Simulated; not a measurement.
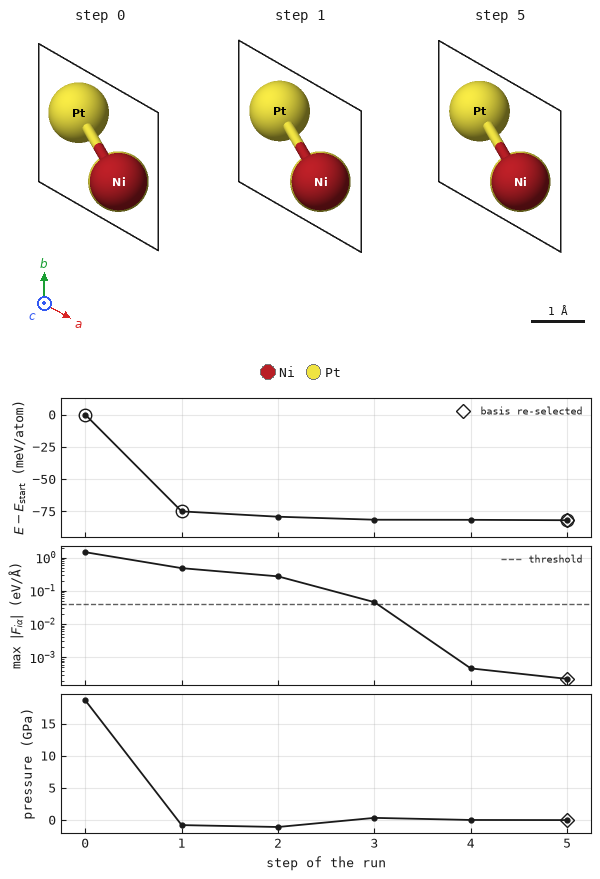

Frames of a relaxation of crystalline Ni2Pt (a generated structure, set up in P6_3/mmc) (coarse preliminary run), marked on the history of the run. A ball-and-stick model of the cell of the calculation, seen along the c axis.

Method: DFT PBE, scalar-relativistic, plane waves, PAW. Settings: plane-wave cutoff 420 eV; k-point mesh 6 × 6 × 2; occupations gaussian; smearing width 0.1 eV; collinear spin; cell and atoms relaxed; force threshold 0.04 eV/Å; at most 70 steps.

### What happens along the run?

The largest moves relative to the cell, 0.088 Å, are those of Ni atoms. Pt stays in place. Cell: a = b 2.608 → 2.668 Å (+2.3 %), c 12.289 → 12.554 Å (+2.2 %). Volume +6.9 %. Some distances before and after: Ni–Pt 2.542 → 2.669 Å, Ni–Ni 2.542 → 2.459 Å, Pt–Pt 2.608 → 2.668 Å, Ni–Ni 2.608 → 2.668 Å. The space group stays P6_3/mmc (No. 194). Over 4 accepted moves (5 points after the start) the energy falls by 81.8 meV per atom. The largest force component goes from 1.4 to 0.00022 eV/Å. Pressure: 18.64 GPa at the start and −0.02 GPa at the end. The SCF was repeated once at an unchanged geometry on a basis and grid sized afresh for the cell, which shifted the energy by 0.3 meV per atom at most. From step 0 to 1: Ni atoms move most (0.05 Å), volume +7.4 %, energy −74.9 meV per atom. From step 1 to 5: Ni atoms move most (0.04 Å), volume −0.5 %, energy −6.8 meV per atom.

| step | E − E(0), meV/atom | largest force component, eV/Å | pressure, GPa | volume, Å³/atom | note |
| --- | --- | --- | --- | --- | --- |
| 0 | 0.00 | 1.4466 | 18.64 | 12.066 |  |
| 1 | -74.94 | 0.4795 | -0.80 | 12.963 |  |
| 2 | -79.07 | 0.2716 | -1.09 | 12.970 |  |
| 3 | -81.40 | 0.0456 | 0.33 | 12.873 |  |
| 4 | -81.48 | 0.0005 | 0.00 | 12.894 |  |
| 5 | -81.79 | 0.0002 | -0.02 | 12.894 | same geometry, new basis |

Limits of the set-up: the k-point mesh is coarse for a cell with partly filled bands.

The PBE cell relaxation behind this (6 atoms in its input) took 19 s of wall time on one thread of AMD EPYC 9R45 (Zen 5), with a peak memory of 0.49 GiB. Command: `dft run input.yaml --threads 1 --pin off --max-ram 2560MiB --backend cpu --events-out ev --progress --plain --runs-dir out`. The host was shared, and the program was a development build.
